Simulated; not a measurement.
# ScNb3: one candidate structure, part 2 of 4

Aim: relax ScNb3 from this start, A15 type (Pm-3n, No. 223), and see where it ends.

DFT PBE, scalar-relativistic, plane waves, PAW. The steps go on from the part before.

## Step 3: Coarse relaxation

The input, input.yaml:

```yaml
crystal:
  lattice:
    - [5.1758579214, 0.0, 0.0]
    - [0.0, 5.1758579214, 0.0]
    - [0.0, 0.0, 5.1758579214]
  atoms:
    - { symbol: Sc, position: [0.0, 0.0, 0.0] }
    - { symbol: Sc, position: [0.5, 0.5, 0.5] }
    - { symbol: Nb, position: [0.0, 0.5, 0.25] }
    - { symbol: Nb, position: [0.0, 0.5, 0.75] }
    - { symbol: Nb, position: [0.25, 0.0, 0.5] }
    - { symbol: Nb, position: [0.75, 0.0, 0.5] }
    - { symbol: Nb, position: [0.5, 0.75, 0.0] }
    - { symbol: Nb, position: [0.5, 0.25, 0.0] }
basis:
  ecutwfc: 420
kpoints:
  mp_grid: { grid: [4, 4, 4] }
hamiltonian:
  xc: pbe
scf:
  occupations: { method: gaussian, width: 0.1 }
  lower_state_search: "off"
output:
  forces: true
  stress: true
  eigenvalues: true
relax:
  adjacent_minimum: "off"
  f_tol: 0.04
  max_steps: 70
  cell: { stress_tol: 0.4 }
```

Run with:

```bash
$ dft run input.yaml --threads 1 --pin off --max-ram 2560MiB --backend cpu --events-out ev --progress --plain --runs-dir out
```

Output:

```text
Warning: RAYON_NUM_THREADS=1 ignored (pool sized by the plan → 1); use --threads N
Engine: dft, x86_64-unknown-linux-gnu
Pseudopotentials: kind: paw
Pseudopotential: Sc, paw, valence charge 11, recommended cutoff 420 eV (normal), Sc.paw
Pseudopotential: Nb, paw, valence charge 13, recommended cutoff 420 eV (normal), Nb.paw
Functional definition: PBE
  parameter kappa = 0.804
  parameter beta = 0.06672455060314922
  exchange = pbe_x(kappa = kappa, mu = beta*pi^2/3)
  correlation = pbe_c(beta = beta)
Crystal: 8 atoms, lattice volume = 138.659 Å³
Basis set: ecut = 420 eV, 2721 PW (Γ), exchange–correlation on 72×72×72 points (8 copies of the dense FFT grid, shifted against one another)
Bands: 60, of which v1, the nominal top of the filled ones, is band 50 counted from 1 (49 counted from 0)
Symmetry: 48 space group operations
Space group: Pm-3n (ITA 223), of the structure as read, at distance tolerance 5.2e-5 Å
k-points: 10 of 64
Non-local potential: Sc, projectors of the file, l = 0: 3, l = 1: 2, l = 2: 3, l = 3: 1
Non-local potential: Nb, projectors of the file, l = 0: 3, l = 1: 2, l = 2: 2, l = 3: 1
PAW form: soft (Blöchl's): semilocal exchange-correlation on the pseudo side does not see the compensation charge
PAW one-centre angular grid: Sc, 590 points (default); XC on 64 Gauss nodes
PAW one-centre angular grid: Nb, 590 points (default); XC on 64 Gauss nodes
Initial density: superposition of atomic densities (neutral atoms: chi_scale 0, normalization atom), corrected by the library's trained network
Initial wavefunctions: pseudopotential atomic-orbital guess
Functional: x = pbe(κ = 0.804, μ = 0.2195149727645171), c = pbe(β = 0.06672455060314922)
SCF iter   1: F=—  HF=-31583.177254 eV  |F-HF|=—  |Δ(HF+E_count)|=         —  Δρ=8.27e-3  dr2=9.12e-2  ethr=1.77e-3  ⟨swp⟩=5.4  Hψ=2257  notcnv=0
preconditioner: auto → Kerker (q_TF=auto, 2.584 Å⁻¹)  [metal: Δε(μ)=0.032 eV  Ē_g=3.188 eV  σ=0.100 eV  W_gap=0.18  n_scr=32 (ndim 8)  ℏωp=18.9 eV  f_vac=0.000  D(μ)=11.98/eV (n_scr^D=146)]
SCF iter   2: F=—  HF=-31583.160651 eV  |F-HF|=—  |Δ(HF+E_count)|=   1.66e-2  Δρ=4.25e-3  dr2=2.03e-2  ethr=9.12e-5  ⟨swp⟩=1.4  Hψ=704  notcnv=0
SCF iter   3: F=—  HF=-31583.157069 eV  |F-HF|=—  |Δ(HF+E_count)|=   3.58e-3  Δρ=7.09e-4  dr2=3.94e-4  ethr=2.03e-5  ⟨swp⟩=2.0  Hψ=730  notcnv=0
SCF iter   4: F=—  HF=-31583.157126 eV  |F-HF|=—  |Δ(HF+E_count)|=   5.67e-5  Δρ=1.56e-4  dr2=2.27e-5  ethr=3.94e-7  ⟨swp⟩=2.4  Hψ=867  notcnv=0
SCF iter   5: F=—  HF=-31583.157047 eV  |F-HF|=—  |Δ(HF+E_count)|=   7.97e-5  Δρ=2.41e-5  dr2=6.42e-7  ethr=2.27e-8  ⟨swp⟩=2.0  Hψ=667  notcnv=0
SCF iter   6: F=-31583.157047 eV  HF=-31583.157047 eV  |F-HF|=2.84e-10  |Δ(HF+E_count)|=   2.17e-8  Δρ=3.74e-6  dr2=1.24e-8  ethr=1.00e-10  ⟨swp⟩=8.9  Hψ=2187  notcnv=0
SCF 1 converged in 6 iterations: F = -31583.157047 eV  dr2 = 1.24e-8
relax step   1: F+E_penalty+E_count = -31583.15704654 eV  Δ(F+E_penalty+E_count) = +0.000e0 eV  max|allowed force component| = 2.277e-18 eV/Å  Δτ_max = 0.0000 Å  P = +15.711 GPa  Ω = 138.659 Å³  (6 SCF iters, dr2 threshold 1.00e-7 eV, accepted)
Crystal: 8 atoms, lattice volume = 159.942 Å³
Basis set: ecut = 420 eV, 3119 PW (Γ), exchange–correlation on 72×72×72 points (8 copies of the dense FFT grid, shifted against one another)
Initial density: handed on by an earlier stage of this run
Initial wavefunctions: those handed on with the density
iter 1 solved again at ethr=3.98e-4 eV; its pass at ethr=3.10e-3 eV (dr2=3.98e-1 eV) is discarded
SCF iter   1: F=—  HF=-31583.748867 eV  |F-HF|=—  |Δ(HF+E_count)|=         —  Δρ=1.05e-2  dr2=4.01e-1  ethr=3.98e-4  ⟨swp⟩=1.0  Hψ=2802  notcnv=0
preconditioner: auto → Kerker (q_TF=auto, 2.523 Å⁻¹)  [metal: Δε(μ)=0.022 eV  Ē_g=2.826 eV  σ=0.100 eV  W_gap=0.12  n_scr=32 (ndim 8)  ℏωp=17.6 eV  f_vac=0.000  D(μ)=16.46/eV (n_scr^D=202)]
SCF iter   2: F=—  HF=-31583.699407 eV  |F-HF|=—  |Δ(HF+E_count)|=   4.95e-2  Δρ=4.74e-3  dr2=7.49e-2  ethr=3.98e-4  ⟨swp⟩=2.2  Hψ=785  notcnv=0
SCF iter   3: F=—  HF=-31583.690662 eV  |F-HF|=—  |Δ(HF+E_count)|=   8.75e-3  Δρ=1.17e-3  dr2=1.13e-3  ethr=7.49e-5  ⟨swp⟩=2.0  Hψ=796  notcnv=0
SCF iter   4: F=—  HF=-31583.690871 eV  |F-HF|=—  |Δ(HF+E_count)|=   2.10e-4  Δρ=2.58e-4  dr2=1.98e-4  ethr=1.13e-6  ⟨swp⟩=2.0  Hψ=1043  notcnv=0
SCF iter   5: F=—  HF=-31583.691356 eV  |F-HF|=—  |Δ(HF+E_count)|=   4.85e-4  Δρ=5.70e-5  dr2=1.02e-5  ethr=1.98e-7  ⟨swp⟩=2.0  Hψ=779  notcnv=0
SCF iter   6: F=-31583.691355 eV  HF=-31583.691355 eV  |F-HF|=1.84e-7  |Δ(HF+E_count)|=   1.33e-6  Δρ=9.50e-6  dr2=2.64e-7  ethr=8.00e-10  ⟨swp⟩=7.1  Hψ=2236  notcnv=0
SCF 2 converged in 6 iterations: F = -31583.691355 eV  dr2 = 2.64e-7
relax step   2: F+E_penalty+E_count = -31583.69135471 eV  Δ(F+E_penalty+E_count) = -5.343e-1 eV  max|allowed force component| = 8.565e-18 eV/Å  Δτ_max = 0.0000 Å  P = -5.200 GPa  Ω = 159.942 Å³  energy of the carried Pulay correction = -4.481e-3 eV  (6 SCF iters, dr2 threshold 8.00e-7 eV, accepted)
Crystal: 8 atoms, lattice volume = 154.063 Å³
Basis set: ecut = 420 eV, 2969 PW (Γ), exchange–correlation on 72×72×72 points (8 copies of the dense FFT grid, shifted against one another)
iter 1 solved again at ethr=2.60e-5 eV; its pass at ethr=3.10e-3 eV (dr2=2.60e-2 eV) is discarded
SCF iter   1: F=—  HF=-31583.808280 eV  |F-HF|=—  |Δ(HF+E_count)|=         —  Δρ=2.77e-3  dr2=2.63e-2  ethr=2.60e-5  ⟨swp⟩=1.0  Hψ=2648  notcnv=0
preconditioner: auto → Kerker (q_TF=auto, 2.539 Å⁻¹)  [metal: Δε(μ)=0.019 eV  Ē_g=2.892 eV  σ=0.100 eV  W_gap=0.10  n_scr=32 (ndim 8)  ℏωp=17.9 eV  f_vac=0.000  D(μ)=15.58/eV (n_scr^D=202)]
SCF iter   2: F=—  HF=-31583.805219 eV  |F-HF|=—  |Δ(HF+E_count)|=   3.06e-3  Δρ=1.27e-3  dr2=5.02e-3  ethr=2.60e-5  ⟨swp⟩=2.0  Hψ=672  notcnv=0
SCF iter   3: F=—  HF=-31583.804610 eV  |F-HF|=—  |Δ(HF+E_count)|=   6.09e-4  Δρ=2.80e-4  dr2=7.71e-5  ethr=5.02e-6  ⟨swp⟩=2.0  Hψ=768  notcnv=0
SCF iter   4: F=—  HF=-31583.804942 eV  |F-HF|=—  |Δ(HF+E_count)|=   3.33e-4  Δρ=4.36e-5  dr2=2.60e-6  ethr=7.71e-8  ⟨swp⟩=2.9  Hψ=1169  notcnv=0
iter 5 did not close the SCF: its close was put off for the readings that it lacked (scf_convergence_deferred on its scf_iter line)
SCF iter   5: F=-31583.804943 eV  HF=-31583.804943 eV  |F-HF|=6.69e-9  |Δ(HF+E_count)|=   2.34e-7  Δρ=7.30e-6  dr2=7.11e-8  ethr=2.60e-9  ⟨swp⟩=2.1  Hψ=800  notcnv=0
SCF iter   6: F=-31583.804943 eV  HF=-31583.804943 eV  |F-HF|=2.50e-9  |Δ(HF+E_count)|=   2.84e-9  Δρ=1.70e-6  dr2=5.84e-9  ethr=7.11e-11  ⟨swp⟩=3.2  Hψ=1952  notcnv=0
SCF 3 converged in 6 iterations: F = -31583.804943 eV  dr2 = 5.84e-9
relax step   3: F+E_penalty+E_count = -31583.80494271 eV  Δ(F+E_penalty+E_count) = -1.136e-1 eV  max|allowed force component| = 3.578e-18 eV/Å  Δτ_max = 0.0000 Å  P = -0.789 GPa  Ω = 154.063 Å³  energy of the carried Pulay correction = -3.308e-3 eV  (6 SCF iters, dr2 threshold 8.00e-7 eV, accepted)
Crystal: 8 atoms, lattice volume = 153.056 Å³
Basis set: ecut = 420 eV, 2945 PW (Γ), exchange–correlation on 72×72×72 points (8 copies of the dense FFT grid, shifted against one another)
iter 1 solved again at ethr=7.76e-7 eV; its pass at ethr=3.10e-3 eV (dr2=7.76e-4 eV) is discarded
SCF iter   1: F=—  HF=-31583.807290 eV  |F-HF|=—  |Δ(HF+E_count)|=         —  Δρ=4.87e-4  dr2=8.05e-4  ethr=7.76e-7  ⟨swp⟩=2.0  Hψ=2576  notcnv=0
preconditioner: auto → Kerker (q_TF=auto, 2.541 Å⁻¹)  [metal: Δε(μ)=0.029 eV  Ē_g=2.916 eV  σ=0.100 eV  W_gap=0.16  n_scr=32 (ndim 8)  ℏωp=18.0 eV  f_vac=0.000  D(μ)=15.14/eV (n_scr^D=178)]
SCF iter   2: F=—  HF=-31583.807196 eV  |F-HF|=—  |Δ(HF+E_count)|=   9.38e-5  Δρ=2.21e-4  dr2=1.50e-4  ethr=7.76e-7  ⟨swp⟩=2.0  Hψ=682  notcnv=0
SCF iter   3: F=—  HF=-31583.807475 eV  |F-HF|=—  |Δ(HF+E_count)|=   2.79e-4  Δρ=4.97e-5  dr2=2.75e-6  ethr=1.50e-7  ⟨swp⟩=2.0  Hψ=761  notcnv=0
iter 4 did not close the SCF: its close was put off for the readings that it lacked (scf_convergence_deferred on its scf_iter line)
SCF iter   4: F=-31583.807475 eV  HF=-31583.807475 eV  |F-HF|=5.89e-9  |Δ(HF+E_count)|=   2.19e-7  Δρ=7.84e-6  dr2=6.35e-8  ethr=2.75e-9  ⟨swp⟩=2.2  Hψ=846  notcnv=0
iter 5 did not close the SCF: its close was put off for the readings that it lacked (scf_convergence_deferred on its scf_iter line)
SCF iter   5: F=-31583.807475 eV  HF=-31583.807475 eV  |F-HF|=1.24e-9  |Δ(HF+E_count)|=   1.41e-8  Δρ=1.42e-6  dr2=3.07e-9  ethr=6.35e-11  ⟨swp⟩=2.3  Hψ=897  notcnv=0
SCF iter   6: F=-31583.807475 eV  HF=-31583.807475 eV  |F-HF|=4.00e-11  |Δ(HF+E_count)|=  4.37e-11  Δρ=2.77e-7  dr2=1.29e-10  ethr=3.07e-12  ⟨swp⟩=1.0  Hψ=1486  notcnv=0
SCF 4 converged in 6 iterations: F = -31583.807475 eV  dr2 = 1.29e-10
relax step   4: F+E_penalty+E_count = -31583.80747537 eV  Δ(F+E_penalty+E_count) = -2.533e-3 eV  max|allowed force component| = 6.596e-18 eV/Å  Δτ_max = 0.0000 Å  P = +0.053 GPa  Ω = 153.056 Å³  energy of the carried Pulay correction = -3.102e-3 eV  (6 SCF iters, dr2 threshold 8.00e-7 eV, accepted)
Initial wavefunctions: pseudopotential atomic-orbital guess (no wavefunctions were taken with the density)
iter 1 solved again at ethr=8.65e-8 eV; its pass at ethr=3.10e-3 eV (dr2=8.65e-5 eV) is discarded
SCF iter   1: F=—  HF=-31583.810004 eV  |F-HF|=—  |Δ(HF+E_count)|=         —  Δρ=1.70e-4  dr2=5.14e-6  ethr=8.65e-8  ⟨swp⟩=3.1  Hψ=3567  notcnv=0
preconditioner: auto → Kerker (q_TF=auto, 2.541 Å⁻¹)  [metal: Δε(μ)=0.032 eV  Ē_g=2.917 eV  σ=0.100 eV  W_gap=0.18  n_scr=32 (ndim 8)  ℏωp=18.0 eV  f_vac=0.000  D(μ)=15.11/eV (n_scr^D=178)]
SCF iter   2: F=—  HF=-31583.810320 eV  |F-HF|=—  |Δ(HF+E_count)|=   3.16e-4  Δρ=8.91e-5  dr2=1.46e-6  ethr=5.14e-9  ⟨swp⟩=2.8  Hψ=1092  notcnv=0
SCF iter   3: F=—  HF=-31583.810326 eV  |F-HF|=—  |Δ(HF+E_count)|=   6.13e-6  Δρ=5.74e-6  dr2=1.23e-8  ethr=1.46e-9  ⟨swp⟩=2.0  Hψ=1093  notcnv=0
iter 4 did not close the SCF: its close was put off for the readings that it lacked (scf_convergence_deferred on its scf_iter line)
SCF iter   4: F=-31583.810326 eV  HF=-31583.810326 eV  |F-HF|=2.98e-10  |Δ(HF+E_count)|=   1.12e-8  Δρ=1.17e-6  dr2=6.90e-10  ethr=1.23e-11  ⟨swp⟩=2.0  Hψ=777  notcnv=0
iter 5 did not close the SCF: its close was put off for the readings that it lacked (scf_convergence_deferred on its scf_iter line)
SCF iter   5: F=-31583.810326 eV  HF=-31583.810326 eV  |F-HF|=3.64e-12  |Δ(HF+E_count)|=  4.55e-10  Δρ=1.95e-7  dr2=4.66e-11  ethr=1.00e-12  ⟨swp⟩=2.8  Hψ=1066  notcnv=0
SCF iter   6: F=-31583.810326 eV  HF=-31583.810326 eV  |F-HF|=1.46e-11  |Δ(HF+E_count)|=  2.18e-11  Δρ=3.17e-8  dr2=1.22e-12  ethr=1.00e-12  ⟨swp⟩=1.5  Hψ=1304  notcnv=0
SCF 5 converged in 6 iterations: F = -31583.810326 eV  dr2 = 1.22e-12
relax step   5: F+E_penalty+E_count = -31583.81032645 eV  Δ(F+E_penalty+E_count) = -2.851e-3 eV  max|allowed force component| = 6.614e-18 eV/Å  Δτ_max = 0.0000 Å  P = +0.047 GPa  Ω = 153.056 Å³  stress off target by 4.75e-2 GPa  SCF on the basis re-selected at this cell (its energy is not comparable with the rows above)  (6 SCF iters)
basis re-selected at this cell: Δ(F+E_penalty+E_count) = -2.851e-3 eV, ΔP = -0.006 GPa vs the last step (what re-selecting the basis moved, of the pressure what is left beyond the Pulay correction that the steps carried, after the strain that the cell walked since its last selection, with what the two solves' SCF thresholds leave and, on support functions, any second-order correction that the steps lacked; it is no measure of the basis error at this ecutwfc). This SCF's stress stands 4.75e-2 GPa from its target on what of the cell is left free (relax.cell.stress_tol is 4.00e-1 GPa) and its largest allowed force component is 6.61e-18 eV/Å (relax.f_tol is 4.00e-2 eV/Å): within both
SCF converged after 6 iterations
Free energy (F): -31583.810326 eV
Harris-Foulkes:  -31583.810326 eV  (|F-HF|=1.46e-11)
Internal energy: -31583.734765 eV  (E = F + TS)
E sigma→0 (E₀):  -31583.772546 eV
Entropy (-TS):   -0.075561 eV (-9.445 meV/atom)
Fermi energy:    15.526214 eV
--- Per-component energies (eV) ---
  E_band       = -773.299324
  E_kinetic    = 2890.251555
  E_local      = -5918.888988  (includes V_loc(G=0)·N_el)
  E_nonlocal   = 888.629042
  E_hartree    = 1890.345595
  E_xc         = -1261.113241
  E_vxc        = -1535.041016  (∫ρ·V_xc dr)
  E_paw        = -20352.323669  (= ΣΔE_a)
  E_vpaw       = -878.941174  (= ΣTr[D̂ρ^β])
  E_aug_tail   = 0.000071  (compensation charges beyond the density's cutoff)
  E_ewald      = -9720.635131
  E_smearing   = -0.075561  (= −TS)
  E_closure    = 0.000000  (closes the sum)
  Σ components = -31583.810326   (vs F -31583.810326, Δ=0.00e0)
--- Forces (eV/Å), atoms counted from 1 ---
  atom   1  Sc     0.00000000     0.00000000     0.00000000
  atom   2  Sc     0.00000000     0.00000000    -0.00000000
  atom   3  Nb     0.00000000    -0.00000000    -0.00000000
  atom   4  Nb    -0.00000000     0.00000000    -0.00000000
  atom   5  Nb    -0.00000000    -0.00000000    -0.00000000
  atom   6  Nb     0.00000000     0.00000000     0.00000000
  atom   7  Nb    -0.00000000    -0.00000000    -0.00000000
  atom   8  Nb     0.00000000     0.00000000     0.00000000
  max |Σ_I F_I| component: 2.31e-18 eV/Å
--- Stress (GPa, compression-positive) ---
        0.047485      -0.000000      -0.000000
       -0.000000       0.047485       0.000000
       -0.000000       0.000000       0.047485
  P = ⅓ Tr σ = 0.0475 GPa (0.475 kbar)
--- Band table (eV; the first three rows and the last of 10) ---
  k-point 0: bands = ["-38.9386", "-38.8757", "-38.8757", "-38.6794", "-38.6794", "-38.6794", "-32.8921", "-32.8898", "-15.7822", "-15.7822", "-15.6450", "-15.1469", "-15.1469", "-15.1469", "-14.8064", "-14.8064", "-14.8064", "-14.8036", "-14.8036", "-14.8036", "-14.7055", "-14.7055", "-14.7055", "-14.1645", "-14.1645", "-14.1645", "-11.5740", "-11.5740", "-11.5740", "-11.5639", "-11.5639", "-11.5639", "9.8418", "12.5226", "12.5226", "13.0397", "13.0397", "13.0397", "13.3120", "13.6191", "14.2405", "14.2405", "14.2405", "14.4155", "14.4155", "14.4155", "14.4441", "15.1541", "15.1541", "15.1541", "15.3504", "15.3504", "16.4204", "16.4204", "17.5391", "17.5391", "17.5391", "18.0251", "18.0251", "18.0251"]
  k-point 1: bands = ["-38.9242", "-38.8826", "-38.8528", "-38.7112", "-38.6794", "-38.6794", "-32.8921", "-32.8904", "-15.7769", "-15.7299", "-15.5047", "-15.1386", "-15.1386", "-15.0817", "-14.8641", "-14.8641", "-14.8402", "-14.7894", "-14.7424", "-14.7424", "-14.7207", "-14.7207", "-14.7200", "-14.4116", "-14.1645", "-14.1645", "-11.5853", "-11.5755", "-11.5705", "-11.5705", "-11.5623", "-11.5623", "10.2914", "12.2799", "12.5605", "12.7781", "13.1666", "13.1666", "13.7383", "13.9468", "13.9655", "13.9655", "13.9755", "14.4161", "14.4161", "14.4355", "14.4502", "14.6474", "15.5737", "15.6600", "15.6600", "15.7937", "16.3817", "16.6782", "16.8975", "16.8975", "17.2480", "17.7866", "17.9959", "17.9959"]
  k-point 2: bands = ["-38.9005", "-38.9005", "-38.7855", "-38.7855", "-38.6794", "-38.6794", "-32.8915", "-32.8915", "-15.7548", "-15.7548", "-15.1310", "-15.1310", "-14.9884", "-14.9884", "-14.9381", "-14.9381", "-14.8811", "-14.8811", "-14.7548", "-14.7548", "-14.7511", "-14.7511", "-14.7061", "-14.7061", "-14.1646", "-14.1646", "-11.5917", "-11.5917", "-11.5681", "-11.5681", "-11.5595", "-11.5595", "11.4132", "11.4132", "12.4300", "12.4300", "13.4486", "13.4486", "13.4892", "13.4892", "13.8214", "13.8214", "14.4568", "14.4568", "14.7627", "14.7627", "14.9016", "14.9016", "15.7548", "15.7548", "15.8018", "15.8018", "16.4302", "16.4302", "16.8100", "16.8100", "17.3892", "17.3892", "17.5846", "17.5846"]
  k-point 9: bands = ["-38.7893", "-38.7893", "-38.7893", "-38.7893", "-38.7893", "-38.7893", "-32.8927", "-32.8927", "-15.0487", "-15.0487", "-15.0487", "-15.0487", "-15.0487", "-15.0487", "-15.0480", "-15.0480", "-14.8029", "-14.8029", "-14.8029", "-14.8029", "-14.8029", "-14.8029", "-14.7597", "-14.7597", "-14.7597", "-14.7597", "-11.5804", "-11.5804", "-11.5804", "-11.5804", "-11.5804", "-11.5804", "13.0295", "13.0295", "13.0295", "13.0295", "13.0295", "13.0295", "13.5380", "13.5380", "14.6514", "14.6514", "14.6514", "14.6514", "14.7014", "14.7014", "14.7014", "14.7014", "14.7014", "14.7014", "15.8253", "15.8253", "15.8253", "15.8253", "15.8253", "15.8253", "17.9008", "17.9008", "17.9008", "17.9008"]
--- Relaxed structure (4 steps of the walk, 4 accepted, 1 SCFs on fresh bases) ---
  F+E_penalty+E_count = -31583.81032645 eV   max|allowed force component| = 6.614e-18 eV/Å   (the final SCF, on the basis selected at the relaxed cell)
  cell:  # Å, volume = 153.0564 Å³
    - [5.349138696997792, -1.799540791786823e-33, 2.3753135980775907e-33]
    - [-1.6711454621610075e-33, 5.349138696997792, -5.296307347064899e-34]
    - [2.9530925813937618e-33, -5.296307347064899e-34, 5.349138696997793]
  atoms:
    - { symbol: Sc, position: [-2.3542630725667163e-34, 2.2765002607133567e-34, -1.690917217247517e-35] }
    - { symbol: Sc, position: [0.5, 0.5, 0.5] }
    - { symbol: Nb, position: [4.703923361877315e-35, 0.5, 0.25] }
    - { symbol: Nb, position: [3.463594400228697e-35, 0.5, 0.7500000000000001] }
    - { symbol: Nb, position: [0.25, -6.964737821757186e-37, 0.5] }
    - { symbol: Nb, position: [0.75, -1.0961286072694417e-34, 0.5] }
    - { symbol: Nb, position: [0.5, 0.75, 5.440974312231984e-35] }
    - { symbol: Nb, position: [0.5, 0.25, 7.897407060496958e-36] }
```

Wall time 16 s (1 thread of Intel Xeon 6975P-C (Granite Rapids), shared host); peak memory 0.48 GiB.

The steps of the relaxation:

```csv
step,energy from step 1 (eV/cell),largest force component (eV/Å),pressure (GPa),volume (Å³)
1,0.0000,0.0000,15.71,138.66
2,-0.5343,0.0000,-5.20,159.94
3,-0.6479,0.0000,-0.79,154.06
4,-0.6504,0.0000,0.05,153.06
5,-0.6533,0.0000,0.05,153.06
```

Step 1 is the start. Step 5 repeats the geometry before it on a plane-wave basis chosen anew for that cell, so its energy need not be comparable with the rows above.

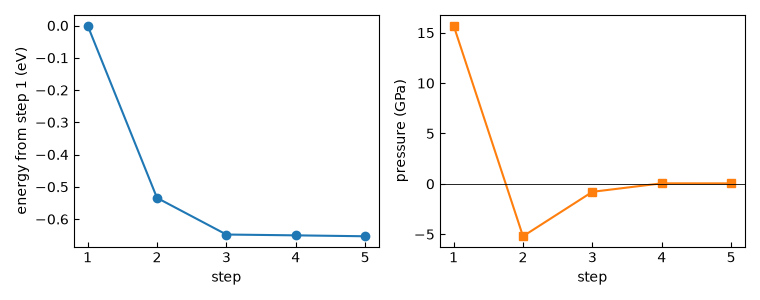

Energy and pressure along the relaxation.

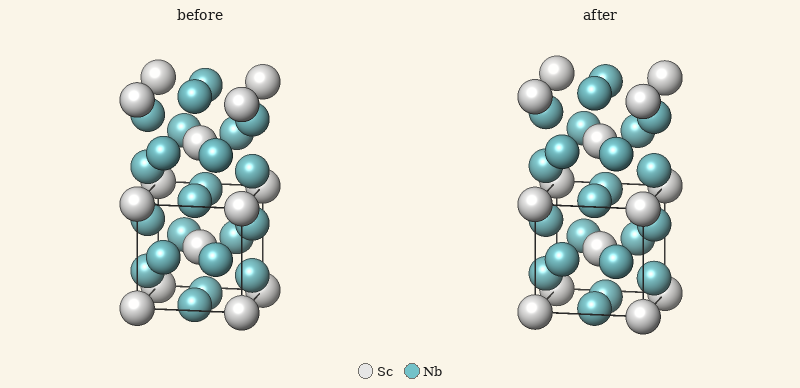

The structure before (left) and after (right) the relaxation, drawn at the same scale.

|  | before | after | change |
| --- | --- | --- | --- |
| a (Å) | 5.176 | 5.349 | +3.3 % |
| b (Å) | 5.176 | 5.349 | +3.3 % |
| c (Å) | 5.176 | 5.349 | +3.3 % |
| volume (Å³/atom) | 17.33 | 19.13 | +10.4 % |
| shortest distance (Å) | 2.588 | 2.675 | +3.3 % |
| space group (0.01 Å) | Pm-3n | Pm-3n | same |

Forces and stress were held to the start's 48 operations: a distortion of lower symmetry was not tested.

[end of part 2 of 4]
